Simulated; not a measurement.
# CH₂N (doublet): inputs that go wrong at distance H1–H2 along a hydrogen transfer = 0.745 Å

2 inputs are run for CH₂N (doublet) as typed; the log has to tell whether the result can be used and what must change.

Method: the settings change from run to run; program: unnamed code, Gaussian basis.

6 further runs of the same task are left out: 1 for a known fault of the program, 1 for a mislabelled method, 4 that didn't finish.

**1. The geometry**

The geometry derives from fragments relaxed apart (PBE0/def2-TZVP) and kept rigid, so it is no stationary point. A hydrogen atom is moved between rigid fragments.

4 atoms, charge 0, spin multiplicity 2.

Atoms are counted from 1 here; the program's logs count them from 0.

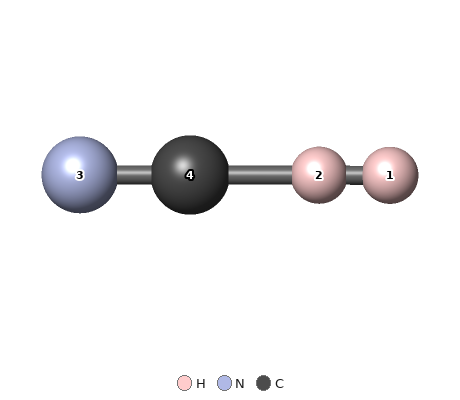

The structure; hydrogen pink, nitrogen light blue, carbon dark grey; atoms are numbered from 1 in the order of the file.

**2. Try 1**

in.yaml reads:

```yaml
crystal:
  periodic: [false, false, false]
  atoms:
    - {symbol: H, position_ang: [0.000000, 0.000000, -1.527771]}
    - {symbol: H, position_ang: [0.000000, 0.000000, -0.782771]}
    - {symbol: N, position_ang: [0.000000, 0.000000, 1.735313]}
    - {symbol: C, position_ang: [0.000000, 0.000000, 0.575229]}
basis:
  gaussian: {orbitals: cc-pVDZ}
correlation: {active_space: {window: {electrons: 3, orbitals: 3}}}
scf: {lower_state_search: full}
magnetization: {spin_polarized: true, initial_magnetization: 1}
```

Launch:

```sh
$ dft run in.yaml --threads 1 --pin off --events-out ev --progress --plain --max-ram 2393MiB
```

The program printed:

```text
Error: invalid value for `correlation.active_space`: it starts from restricted Hartree–Fock orbitals; set hamiltonian.xc: hf without magnetization.spin_polarized
```

Run time: 0.03 s. Hardware: 1 thread of Intel Xeon Platinum 8488C, shared host.

**Diagnosis.** The run was refused. An active space is asked on unrestricted orbitals. Cure: drop spin_polarized: true.

**3. Try 2**

in.yaml reads:

```yaml
crystal:
  periodic: [false, false, false]
  atoms:
    - {symbol: H, position_ang: [0.000000, 0.000000, -1.527771]}
    - {symbol: H, position_ang: [0.000000, 0.000000, -0.782771]}
    - {symbol: N, position_ang: [0.000000, 0.000000, 1.735313]}
    - {symbol: C, position_ang: [0.000000, 0.000000, 0.575229]}
basis:
  gaussian: {orbitals: cc-pVDZ}
correlation: {method: sc_nevpt2, electrons: outside_noble_gas, active_space: {window: {electrons: 3, orbitals: 3}}}
scf: {omitted_lower_state_checks: [cluster_reference]}
magnetization: {spin_polarized: true, initial_magnetization: 1}
```

The command is unchanged.

The program printed:

```text
Error: invalid value for `correlation.active_space`: it starts from restricted Hartree–Fock orbitals; set hamiltonian.xc: hf without magnetization.spin_polarized
```

Run time: 0.03 s. Hardware: 1 thread of Intel Xeon Platinum 8488C, shared host.

Diagnosis: The run was refused. An active space is asked on unrestricted orbitals. Cure: drop spin_polarized: true.

**4. Summary**

```tsv
try	level	ended	cause	time
1	CASSCF(3,3)/cc-pVDZ	refused	an active space is asked on unrestricted orbitals	0.03 s
2	NEVPT2(3,3)/cc-pVDZ	refused	an active space is asked on unrestricted orbitals	0.03 s
```

2 refused.
